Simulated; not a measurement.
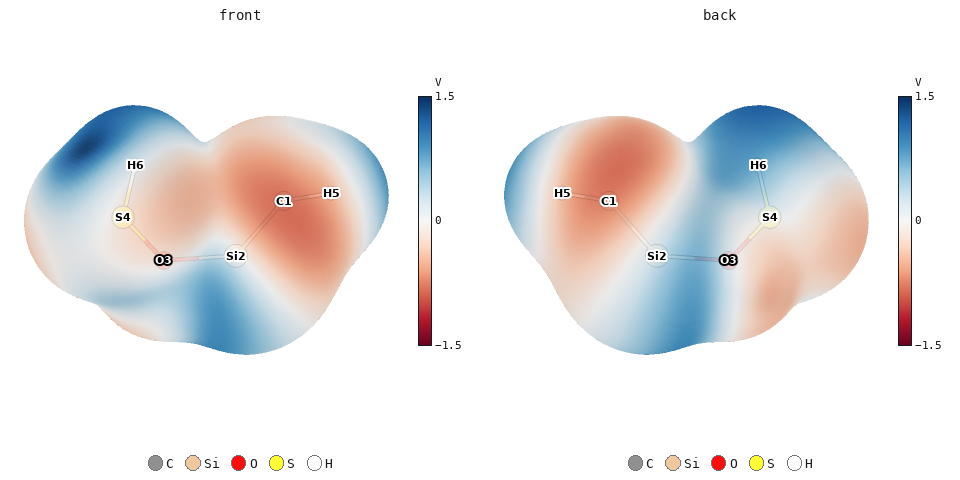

Figure 1: CH2OSSi. The electrostatic potential painted on the density surface at 0.001 e/bohr³, seen from the front and from behind; red is negative and blue positive.

Geometry: PBE0-D4/def2-TZVP.

Method: RKS PBE0-D4/def2-TZVPP.

```yaml
atoms:
  - { symbol: C, position_ang: [0.5972, -0.3790, -1.4115] }
  - { symbol: Si, position_ang: [-0.5790, -1.1705, -0.5511] }
  - { symbol: O, position_ang: [-1.1917, -0.9488, 0.9520] }
  - { symbol: S, position_ang: [-0.3869, -0.1927, 2.2106] }
  - { symbol: H, position_ang: [1.0756, -0.4426, -2.3802] }
  - { symbol: H, position_ang: [-0.2582, 1.0197, 1.6353] }
```

Which sites attract a positive test charge, and which a negative one?

A positive charge is drawn to the negative regions and a negative charge to the positive ones. The most negative region (about −0.8 V, or −18 kcal/mol for a unit charge) lies over C1 and Si2, the most positive (about +1.4 V, or +32 kcal/mol for a unit charge) over S4.

Cost: a run of the PBE0-D4/def2-TZVPP calculation behind this (6 atoms in its input) took 4.4 s (wall time) on 2 threads of Intel Xeon Platinum 8259CL. The command was `dft run in.yaml --threads 2 --pin off --events-out ev --progress --plain --max-ram 4352MiB`. The host was shared, and the program was a development build.
